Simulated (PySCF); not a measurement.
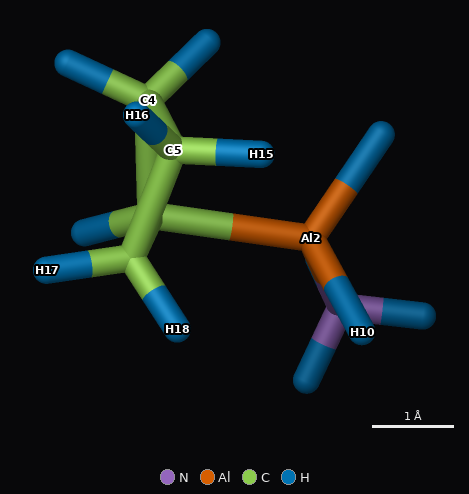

Figure 1. The starting structure (stick view, seen at a tilt; atoms are numbered from 1 in the order of the input). Sticks mark near contacts. Bond lengths as drawn: Al–C 2.02 Å, Al–H 1.57 Å, Al–N 2.06 Å, C–C 1.53 to 1.55 Å, C–H 1.09 to 1.10 Å and H–N 1.02 Å.

## Geometry relaxation of C4H12AlN

- system: C4H12AlN
- method: PBE0-D3(BJ)/def2-SVP geometry optimisation, gas phase (PySCF 2.14.0)

Output
```
step   0  E = -456.21266446  max force = 0.016402
step   1  E = -456.21903209  max force = 0.010911
step   2  E = -456.22153031  max force = 0.013341
step   3  E = -456.22278618  max force = 0.005144
step   4  E = -456.22308802  max force = 0.001817
step   5  E = -456.22316931  max force = 0.001186
step   6  E = -456.22318698  max force = 0.000977
step   7  E = -456.22320122  max force = 0.000509
step   8  E = -456.22320716  max force = 0.000406
optimisation converged
```

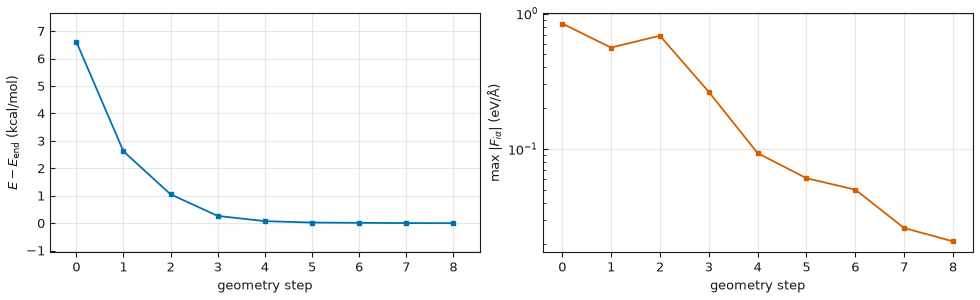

Figure 2. Progress of the relaxation, step by step (steps are counted from 0).

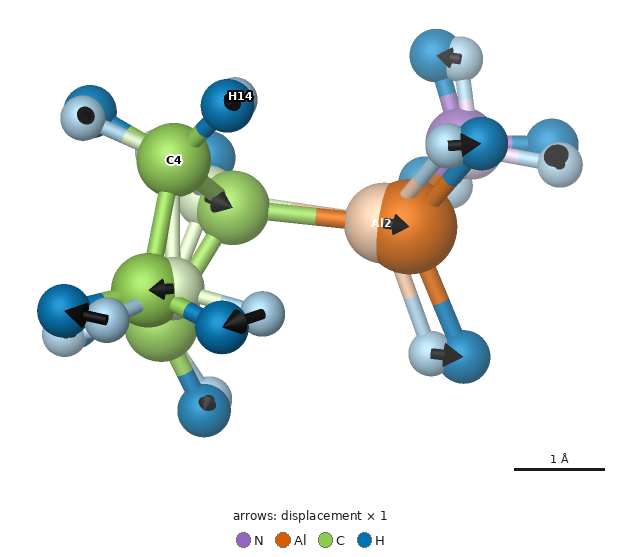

Figure 3. Start (faint) and end (solid) with the displacements as black arrows, at true length (ball-and-stick view, seen at a tilt). The two geometries are laid on each other by the best rigid fit. After 8 geometry steps the energy has fallen by 6.62 kcal/mol. Largest force component: 0.84 eV/Å at the start, 0.021 eV/Å at the end. The atom that moves furthest after the best rigid fit is H12 (0.58 Å). Largest moves by element: H 0.58 Å, C 0.36 Å, Al 0.29 Å, N 0.18 Å. Among the contacts that change: Al2–H10 1.571 → 1.612 Å, N1–Al2 2.058 → 2.080 Å, Al2–C3 2.017 → 1.998 Å, C4–C5 1.526 → 1.539 Å. Among the angles that change: Al2–C3–H12 130.7° → 109.4°, Al2–C3–C4 101.1° → 115.1°, N1–Al2–C3 108.9° → 101.1°. (Atoms are counted from 1 in the order of the input.)

This output came from the following input.

Input
```
{"job": {"xc": "PBE0", "basis": "def2-SVP", "d3": "d3bj", "grid": 1, "kind": "geom"}, "charge": 0, "multiplicity": 1}
N      2.852863     0.202618    -0.339994
Al     0.979362     0.457044     0.471893
C     -0.369400    -0.495005    -0.686784
C     -1.493911     0.566587    -0.768510
C     -1.944856     0.100311     0.612486
C     -1.225057    -1.224118     0.377883
H      3.481796     0.700666     0.284610
H      3.149570    -0.769390    -0.382117
H      2.938437     0.609657    -1.268223
H      1.307526    -0.205358     1.857869
H      0.984764     2.026938     0.397840
H     -0.239127    -1.068304    -1.612608
H     -2.236089     0.362952    -1.541768
H     -1.182901     1.615203    -0.840050
H     -1.420476     0.674515     1.387214
H     -3.012264     0.079723     0.831960
H     -1.883321    -1.988877    -0.036657
H     -0.695675    -1.638844     1.243300
```

The first line tells a small driver script what to run in PySCF; the rest is the geometry in Å.

Summary

- outcome: converged
- total energy: −456.223207 hartree
- dipole moment: 5.65 D
- point group: C1
- hardware: 1 CPU thread, shared host
- wall time: 1.9 min
- peak memory: 0.59 GiB
